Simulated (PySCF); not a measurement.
# CH6NSi (SMILES NC[SiH2]): a chain of runs, part 2 of 4

PySCF 2.14.0. The steps go on from the part before.

**3. Vibrational wavenumbers at UHF/DZVP (density fitting) (run 2)**

input.py

```python
import numpy
from pyscf import gto, symm
from pyscf.hessian import thermo

molecule = gto.Mole()
molecule.atom = [
    ('N', (-0.746322, 0.877685, -1.342882)),
    ('C', (0.457018, 0.645675, -0.279134)),
    ('Si', (0.173204, -0.737578, 0.894057)),
    ('H', (-1.533026, 0.265593, -1.260969)),
    ('H', (-0.440520, 1.016393, -2.283909)),
    ('H', (-0.455901, 1.624391, -0.524623)),
    ('H', (1.373871, 0.723288, -0.838453)),
    ('H', (-0.234021, -2.032212, 0.271923)),
    ('H', (1.388711, -0.935945, 1.711141)),
]
molecule.max_memory = 1860
molecule.spin = 1
molecule.basis = 'dzvp'
molecule.verbose = 4
molecule.build()

mf = molecule.UHF()
mf = mf.density_fit()
mf.max_cycle = 100
mf.kernel()
if not mf.converged:
    mf = mf.newton().run(mf.mo_coeff, mf.mo_occ)

e_final = mf.e_tot
print(f'total energy: {e_final:.8f} hartree')
hess = mf.Hessian().kernel()
modes = thermo.harmonic_analysis(molecule, hess)
print('frequencies (1/cm)', numpy.round(modes['freq_wavenumber'], 1))
symm.geom.TOLERANCE = 1e-3  # for the symmetry number
th = thermo.thermo(mf, modes['freq_au'], 800, 101325)
thermo.dump_thermo(molecule, th)
```

Command:

```
$ OMP_NUM_THREADS=1 python input.py
```

The program printed:

```text
PySCF version 2.14.0

[INPUT] num. atoms = 9
[INPUT] num. electrons = 33
[INPUT] charge = 0
[INPUT] spin (= nelec alpha-beta = 2S) = 1
[INPUT] symmetry False subgroup None
[INPUT] Mole.unit = angstrom
[INPUT] Symbol           X                Y                Z      unit          X                Y                Z       unit  Magmom
[INPUT]  1 N     -0.746322000000   0.877685000000  -1.342882000000 AA   -1.410344180738   1.658584273639  -2.537679197608 Bohr   0.0
[INPUT]  2 C      0.457018000000   0.645675000000  -0.279134000000 AA    0.863638853996   1.220148915479  -0.527486812054 Bohr   0.0
[INPUT]  3 Si     0.173204000000  -0.737578000000   0.894057000000 AA    0.327308123679  -1.393820415504   1.689522869750 Bohr   0.0
[INPUT]  4 H     -1.533026000000   0.265593000000  -1.260969000000 AA   -2.896999281837   0.501898030602  -2.382886061567 Bohr   0.0
[INPUT]  5 H     -0.440520000000   1.016393000000  -2.283909000000 AA   -0.832462152393   1.920704404925  -4.315962503429 Bohr   0.0
[INPUT]  6 H     -0.455901000000   1.624391000000  -0.524623000000 AA   -0.861528029915   3.069654109208  -0.991393788648 Bohr   0.0
[INPUT]  7 H      1.373871000000   0.723288000000  -0.838453000000 AA    2.596239920482   1.366816229184  -1.584446538320 Bohr   0.0
[INPUT]  8 H     -0.234021000000  -2.032212000000   0.271923000000 AA   -0.442235597397  -3.840324107055   0.513859996970 Bohr   0.0
[INPUT]  9 H      1.388711000000  -0.935945000000   1.711141000000 AA    2.624283456171  -1.768679717656   3.233587850514 Bohr   0.0

nuclear repulsion = 103.427054575113
number of shells = 32
number of NR pGTOs = 129
number of NR cGTOs = 58
basis = dzvp
ecp = {}

******** <class 'pyscf.df.df_jk.DFUHF'> ********
method = DFUHF
initial guess = minao
damping factor = 0
level_shift factor = 0
DIIS = <class 'pyscf.scf.diis.CDIIS'>
diis_start_cycle = 1
diis_space = 8
diis_damp = 0
SCF conv_tol = 1e-09
SCF conv_tol_grad = None
SCF max_cycles = 100
direct_scf = False
number electrons alpha = 17  beta = 16
Set gradient conv threshold to 3.16228e-05
******** <class 'pyscf.df.df.DF'> ********
auxbasis = None
ETB for H: l = 0, exps = 0.30822 * 2^n , n = 0..8
ETB for N: l = 0, exps = 0.4080776 * 2^n , n = 0..14
ETB for N: l = 1, exps = 0.35992696082021974 * 2^n , n = 0..10
ETB for N: l = 2, exps = 0.3174578 * 2^n , n = 0..8
ETB for N: l = 3, exps = 0.6666640233280928 * 2^n , n = 0..3
ETB for N: l = 4, exps = 1.4 * 2^n , n = 0..0
ETB for Si: l = 0, exps = 0.1717932 * 2^n , n = 0..17
ETB for Si: l = 1, exps = 0.1457026972046846 * 2^n , n = 0..14
ETB for Si: l = 2, exps = 0.1235746 * 2^n , n = 0..11
ETB for Si: l = 3, exps = 0.33349233874258644 * 2^n , n = 0..5
ETB for Si: l = 4, exps = 0.9 * 2^n , n = 0..0
ETB for C: l = 0, exps = 0.292313 * 2^n , n = 0..14
ETB for C: l = 1, exps = 0.2532689572766469 * 2^n , n = 0..10
ETB for C: l = 2, exps = 0.21944 * 2^n , n = 0..8
ETB for C: l = 3, exps = 0.5131549473599568 * 2^n , n = 0..3
ETB for C: l = 4, exps = 1.2 * 2^n , n = 0..0

WARN: Even tempered Gaussians are generated as DF auxbasis for  H N Si C

init E= -384.618808571786
[... the frontier-level lines of each cycle are left out ...]

cycle= 1 E= -384.400300239219  delta_E= 0.219  |g|= 0.249  |ddm|= 2.01
cycle= 2 E= -384.454158955618  delta_E= -0.0539  |g|= 0.143  |ddm|= 0.48
cycle= 3 E= -384.466856757651  delta_E= -0.0127  |g|= 0.0445  |ddm|= 0.18
cycle= 4 E= -384.47138450703  delta_E= -0.00453  |g|= 0.019  |ddm|= 0.149
cycle= 5 E= -384.472818970509  delta_E= -0.00143  |g|= 0.0128  |ddm|= 0.0826
cycle= 6 E= -384.473421641823  delta_E= -0.000603  |g|= 0.00683  |ddm|= 0.0622
cycle= 7 E= -384.473631616275  delta_E= -0.00021  |g|= 0.0029  |ddm|= 0.0487
cycle= 8 E= -384.473662685891  delta_E= -3.11e-05  |g|= 0.00116  |ddm|= 0.0216
cycle= 9 E= -384.473666963096  delta_E= -4.28e-06  |g|= 0.000536  |ddm|= 0.00753
cycle= 10 E= -384.473667934204  delta_E= -9.71e-07  |g|= 0.000237  |ddm|= 0.00363
cycle= 11 E= -384.473668146797  delta_E= -2.13e-07  |g|= 0.000104  |ddm|= 0.00197
cycle= 12 E= -384.473668186918  delta_E= -4.01e-08  |g|= 4.58e-05  |ddm|= 0.0009
cycle= 13 E= -384.473668193778  delta_E= -6.86e-09  |g|= 1.99e-05  |ddm|= 0.00034
cycle= 14 E= -384.473668194984  delta_E= -1.21e-09  |g|= 9.59e-06  |ddm|= 0.000116
cycle= 15 E= -384.473668195266  delta_E= -2.82e-10  |g|= 5.63e-06  |ddm|= 4.7e-05
Extra cycle  E= -384.473668195322  delta_E= -5.57e-11  |g|= 4.15e-06  |ddm|= 1.5e-05
converged SCF energy = -384.473668195322  <S^2> = 0.75486195  2S+1 = 2.0048561
total energy: -384.47366820 hartree
frequencies (1/cm) [   0. +2087.5j  122.1   +0.j   150.8   +0.j   236.7   +0.j
  498.1   +0.j   621.5   +0.j   732.3   +0.j   784.7   +0.j
  849.8   +0.j   865.9   +0.j   982.2   +0.j  1052.    +0.j
 1365.7   +0.j  1532.1   +0.j  1709.    +0.j  2242.4   +0.j
 2343.4   +0.j  2514.9   +0.j  3323.5   +0.j  3733.    +0.j
 3876.6   +0.j ]
temperature 800.0000 [K]
pressure 101325.00 [Pa]
Rotational constants [GHz] 30.17525 4.87191 4.39253
Symmetry number 1
Zero-point energy (ZPE) 0.06729 [Eh]   176668.975 [J/mol]
                           tot       elec      trans        rot        vib
Entropy [J/mol/K]       411.622      5.763    180.357    111.573    113.929
Cv [J/mol/K]            127.524      0.000     12.472     12.472    102.581
Cp [J/mol/K]            135.839      0.000     20.786     12.472    102.581
Internal energy [J/mol]                      9977.352   9977.352 223140.400
Internal energy [Eh]   -384.38108  -384.47367
Enthalpy [J/mol]                            16628.920   9977.352 223140.400
Enthalpy [Eh]          -384.37854
Gibbs free energy [J/mol]                  -127656.525 -79280.995 131997.001
Gibbs free energy [Eh] -384.50397
```

Wall time 8.7 s (1 thread of AMD EPYC 9R45 (Zen 5), shared host); peak memory 0.39 GiB.

**4. The intrinsic reaction coordinate at UHF/DZVP (density fitting, path step 0.1 bohr*amu^0.5) (run 3)**

input.py

```python
import numpy
from pyscf import gto, scf
from pyscf.hessian import thermo

mol = gto.Mole()
mol.atom = [
    ('N', (-0.842176, 0.737075, -0.998317)),
    ('C', (0.361164, 0.505065, 0.065431)),
    ('Si', (0.077350, -0.878188, 1.238622)),
    ('H', (-1.628880, 0.124983, -0.916404)),
    ('H', (-0.536374, 0.875783, -1.939344)),
    ('H', (-0.551755, 1.483781, -0.180058)),
    ('H', (1.278017, 0.582678, -0.493888)),
    ('H', (-0.329875, -2.172822, 0.616488)),
    ('H', (1.292857, -1.076555, 2.055706)),
]
mol.basis = 'dzvp'
mol.charge = 0
mol.spin = 1
mol.max_memory = 1860
mol.verbose = 0
mol.build()

calc0 = scf.UHF(mol)
calc0 = calc0.density_fit()
calc0.max_cycle = 100
calc0.kernel()
if not calc0.converged:
    calc0 = calc0.newton().run(calc0.mo_coeff, calc0.mo_occ)
modes = thermo.harmonic_analysis(mol, calc0.Hessian().kernel())
print('lowest modes (1/cm)', numpy.round(modes['freq_wavenumber'][:3], 1))
w = numpy.sqrt(mol.atom_mass_list(isotope_avg=True))[:, None]
mode = modes['norm_mode'][0] * w
mode /= numpy.linalg.norm(mode)
scanner = calc0.nuc_grad_method().as_scanner()
x_ts, e_ts, ds = mol.atom_coords() * w, calc0.e_tot, 0.1  # mass-weighted, bohr amu^1/2
path = []
for sign in (1, -1):
    x, e_old = x_ts + sign * ds * mode, e_ts
    for k in range(1, 13):
        e, g = scanner(mol.set_geom_(x / w, unit='bohr', inplace=False))
        if e > e_old:
            break
        path.append((sign * k * ds, e, x / w, g))
        d1 = -g / w / numpy.linalg.norm(g / w)
        g2 = scanner(mol.set_geom_((x + 0.5 * ds * d1) / w, unit='bohr', inplace=False))[1] / w  # midpoint rule
        x, e_old = x - ds * g2 / numpy.linalg.norm(g2), e
path.sort(key=lambda p: p[0])
print('s (bohr amu^1/2)   E - E(TS) (kcal/mol)')
for s, e, x, g in path:
    print('%7.2f %10.3f' % (s, (e - e_ts) * 627.5095))
for s, e, x, g in (path[0], path[-1]):
    print('end at s = %.2f' % s)
    print(mol.set_geom_(x, unit='bohr', inplace=False).tostring())
```

Command:

```
$ OMP_NUM_THREADS=1 python input.py
```

The program printed:

```text
lowest modes (1/cm) [  0. +2087.5j 122.1   +0.j  150.8   +0.j ]
s (bohr amu^1/2)   E - E(TS) (kcal/mol)
  -1.20    -54.607
  -1.10    -49.163
  -1.00    -43.410
  -0.90    -37.421
  -0.80    -31.302
  -0.70    -25.198
  -0.60    -19.295
  -0.50    -13.817
  -0.40     -9.003
  -0.30     -5.082
  -0.20     -2.230
  -0.10     -0.542
   0.10     -0.485
   0.20     -1.810
   0.30     -3.760
   0.40     -6.137
   0.50     -8.773
   0.60    -11.535
   0.70    -14.318
   0.80    -17.038
   0.90    -19.628
   1.00    -22.038
   1.10    -24.229
   1.20    -26.180
end at s = -1.20
N          -0.84748844        0.72301149       -1.01190679
C           0.32946056        0.52898753        0.04382964
Si          0.07706675       -0.87906892        1.24084451
H          -1.60754691        0.07646138       -0.95035896
H          -0.53096045        0.82416773       -1.95426503
H          -0.12841880        1.49603249        0.24482888
H           1.27778626        0.59219378       -0.47201493
H          -0.32013623       -2.15619447        0.60225100
H           1.29274690       -1.07989758        2.05637136
end at s = 1.20
N          -0.82399484        0.74783525       -0.97268246
C           0.37960097        0.47854130        0.06928121
Si          0.07773267       -0.87765105        1.23606737
H          -1.63186737        0.15123547       -0.91676794
H          -0.55276169        0.88646099       -1.93018717
H          -1.01282118        1.62666798       -0.53890552
H           1.28756530        0.57533060       -0.50222800
H          -0.34269241       -2.19226688        0.64353377
H           1.29357412       -1.07801548        2.05614084
```

Wall time 31 s (1 thread of AMD EPYC 9R45 (Zen 5), shared host); peak memory 0.39 GiB.

The path in brief:

```tsv
step	energy from the first frame kept (eV)	largest force (eV/Å)
0	0.0000	4.5604
1	0.2361	4.5970
2	0.4856	4.5950
3	0.7453	4.7290
4	1.0106	4.7920
5	1.2753	4.7224
6	1.5313	4.4885
7	1.7688	4.0677
8	1.9776	3.4565
9	2.1476	2.6787
10	2.2713	1.7891
11	2.3445	0.8678
12	2.3470	0.7396
13	2.2895	1.3166
14	2.2049	1.7290
15	2.1019	1.9967
16	1.9876	2.1470
17	1.8678	2.2031
18	1.7471	2.1830
19	1.6292	2.1006
20	1.5168	1.9679
21	1.4124	1.8448
22	1.3173	1.8185
23	1.2328	1.7466
```

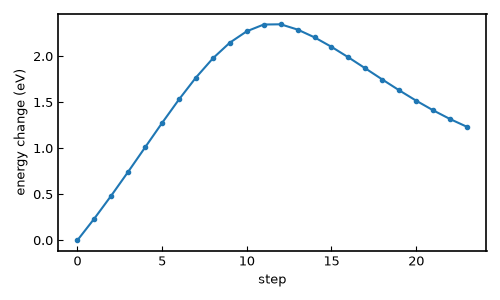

Energy along the run.

**5. The energy at UHF/DZVP (density fitting) (run 4)**

calc.py

```python
from pyscf import gto

system = gto.M(
    atom=[
    ('N', (-0.922310, 0.605150, -0.873760)),
    ('C', (0.285840, 0.489560, -0.067900)),
    ('Si', (0.039820, -0.838730, 1.272390)),
    ('H', (-1.101120, -0.264730, -1.363860)),
    ('H', (-0.823570, 1.334660, -1.572910)),
    ('H', (0.468760, 1.462400, 0.394230)),
    ('H', (1.182050, 0.258350, -0.671740)),
    ('H', (-0.303570, -2.135920, 0.697540)),
    ('H', (1.174100, -0.910740, 2.186000)),
],
    charge=0,
    max_memory=1860,
    spin=1,
    verbose=4,
    basis='dzvp',
)

hf = system.UHF()
hf = hf.density_fit()
hf.max_cycle = 100
hf.kernel()
if not hf.converged:
    hf = hf.newton().run(hf.mo_coeff, hf.mo_occ)

etot = hf.e_tot
print('Final energy', etot)
```

Command:

```
$ OMP_NUM_THREADS=1 python calc.py
```

The program printed:

```text
PySCF version 2.14.0

[INPUT] num. atoms = 9
[INPUT] num. electrons = 33
[INPUT] charge = 0
[INPUT] spin (= nelec alpha-beta = 2S) = 1
[INPUT] symmetry False subgroup None
[INPUT] Mole.unit = angstrom
[INPUT] Symbol           X                Y                Z      unit          X                Y                Z       unit  Magmom
[INPUT]  1 N     -0.922310000000   0.605150000000  -0.873760000000 AA   -1.742913301948   1.143567764281  -1.651167098600 Bohr   0.0
[INPUT]  2 C      0.285840000000   0.489560000000  -0.067900000000 AA    0.540159315446   0.925134321542  -0.128312403858 Bohr   0.0
[INPUT]  3 Si     0.039820000000  -0.838730000000   1.272390000000 AA    0.075248894280  -1.584969992456   2.404468623635 Bohr   0.0
[INPUT]  4 H     -1.101120000000  -0.264730000000  -1.363860000000 AA   -2.080815230281  -0.500267196956  -2.577321872249 Bohr   0.0
[INPUT]  5 H     -0.823570000000   1.334660000000  -1.572910000000 AA   -1.556321744408   2.522141869412  -2.972369118590 Bohr   0.0
[INPUT]  6 H      0.468760000000   1.462400000000   0.394230000000 AA    0.885828018151   2.763535484564   0.744986730087 Bohr   0.0
[INPUT]  7 H      1.182050000000   0.258350000000  -0.671740000000 AA    2.233750765542   0.488210744281  -1.269404626915 Bohr   0.0
[INPUT]  8 H     -0.303570000000  -2.135920000000   0.697540000000 AA   -0.573664159634  -4.036303823981   1.318159560929 Bohr   0.0
[INPUT]  9 H      1.174100000000  -0.910740000000   2.186000000000 AA    2.218727442852  -1.721049170686   4.130941308299 Bohr   0.0

nuclear repulsion = 104.946450298343
number of shells = 32
number of NR pGTOs = 129
number of NR cGTOs = 58
basis = dzvp
ecp = {}

******** <class 'pyscf.df.df_jk.DFUHF'> ********
method = DFUHF
initial guess = minao
damping factor = 0
level_shift factor = 0
DIIS = <class 'pyscf.scf.diis.CDIIS'>
diis_start_cycle = 1
diis_space = 8
diis_damp = 0
SCF conv_tol = 1e-09
SCF conv_tol_grad = None
SCF max_cycles = 100
direct_scf = False
number electrons alpha = 17  beta = 16
Set gradient conv threshold to 3.16228e-05
******** <class 'pyscf.df.df.DF'> ********
auxbasis = None
ETB for N: l = 0, exps = 0.4080776 * 2^n , n = 0..14
ETB for N: l = 1, exps = 0.35992696082021974 * 2^n , n = 0..10
ETB for N: l = 2, exps = 0.3174578 * 2^n , n = 0..8
ETB for N: l = 3, exps = 0.6666640233280928 * 2^n , n = 0..3
ETB for N: l = 4, exps = 1.4 * 2^n , n = 0..0
ETB for C: l = 0, exps = 0.292313 * 2^n , n = 0..14
ETB for C: l = 1, exps = 0.2532689572766469 * 2^n , n = 0..10
ETB for C: l = 2, exps = 0.21944 * 2^n , n = 0..8
ETB for C: l = 3, exps = 0.5131549473599568 * 2^n , n = 0..3
ETB for C: l = 4, exps = 1.2 * 2^n , n = 0..0
ETB for Si: l = 0, exps = 0.1717932 * 2^n , n = 0..17
ETB for Si: l = 1, exps = 0.1457026972046846 * 2^n , n = 0..14
ETB for Si: l = 2, exps = 0.1235746 * 2^n , n = 0..11
ETB for Si: l = 3, exps = 0.33349233874258644 * 2^n , n = 0..5
ETB for Si: l = 4, exps = 0.9 * 2^n , n = 0..0
ETB for H: l = 0, exps = 0.30822 * 2^n , n = 0..8

WARN: Even tempered Gaussians are generated as DF auxbasis for  N C Si H

init E= -384.667724084674
[... the frontier-level lines of each cycle are left out ...]

cycle= 1 E= -384.57295469842  delta_E= 0.0948  |g|= 0.222  |ddm|= 1.87
cycle= 2 E= -384.614057542199  delta_E= -0.0411  |g|= 0.0761  |ddm|= 0.329
cycle= 3 E= -384.618785178528  delta_E= -0.00473  |g|= 0.0313  |ddm|= 0.129
cycle= 4 E= -384.619866907982  delta_E= -0.00108  |g|= 0.00948  |ddm|= 0.061
cycle= 5 E= -384.620038112891  delta_E= -0.000171  |g|= 0.00411  |ddm|= 0.0282
cycle= 6 E= -384.620079149065  delta_E= -4.1e-05  |g|= 0.00163  |ddm|= 0.0169
cycle= 7 E= -384.620083925004  delta_E= -4.78e-06  |g|= 0.000709  |ddm|= 0.00511
cycle= 8 E= -384.620084965956  delta_E= -1.04e-06  |g|= 0.000278  |ddm|= 0.00244
cycle= 9 E= -384.62008516634  delta_E= -2e-07  |g|= 0.000112  |ddm|= 0.00118
cycle= 10 E= -384.620085201294  delta_E= -3.5e-08  |g|= 3.75e-05  |ddm|= 0.000586
cycle= 11 E= -384.620085204707  delta_E= -3.41e-09  |g|= 1.42e-05  |ddm|= 0.00017
cycle= 12 E= -384.620085205181  delta_E= -4.74e-10  |g|= 5.95e-06  |ddm|= 5.61e-05
Extra cycle  E= -384.620085205234  delta_E= -5.3e-11  |g|= 3.95e-06  |ddm|= 1.23e-05
converged SCF energy = -384.620085205234  <S^2> = 0.75385464  2S+1 = 2.0038509
Final energy -384.6200852052342
```

Run time: 0.56 s. Hardware: 1 thread of AMD EPYC 9R45 (Zen 5), shared host; peak memory 0.14 GiB.

[end of part 2 of 4]
